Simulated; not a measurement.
# W on the Al site in AlN: how the atoms around it move

W on the Al site in AlN, a crystal with space group F4̄3m: charge state −1, in a supercell of 54 atoms. The atoms were relaxed with r²SCAN.

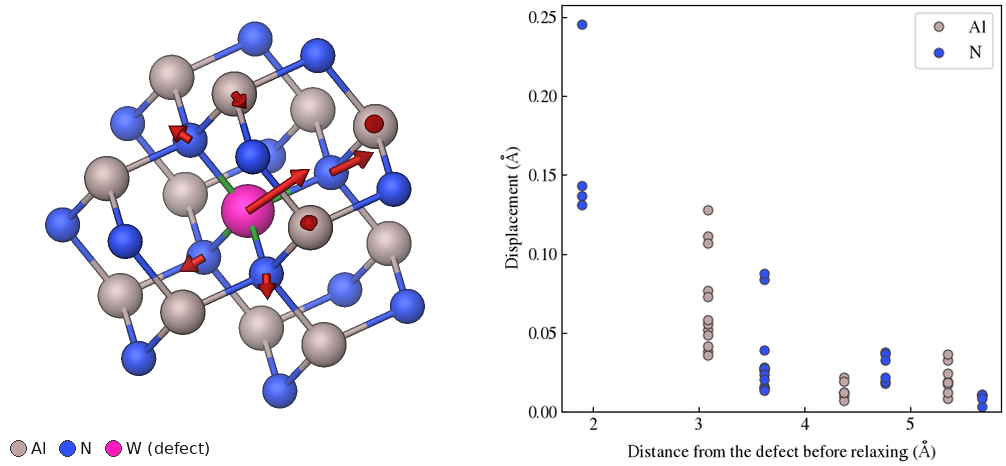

Left: the surroundings of the defect before relaxing, with arrows 4 times as long as the displacements. Right: how far each other atom moves.

The nearest neighbours of the W atom are four N. Some of them move toward it and others away: N from 1.89 Å to 1.84–2.33 Å. W itself leaves the site's centre by 0.38 Å. The largest displacement of another atom is 0.25 Å; beyond 4.6 Å, half the shortest distance between a defect and its periodic image, no atom moves by more than 0.04 Å.

Cost of the run (relaxation of atoms, r2SCAN, Al26WN27, 54 atoms, charge -1, k-mesh 1×1×1, cutoff 500 eV): 94 s of wall time on 4 threads of Arm Neoverse V1, shared host.
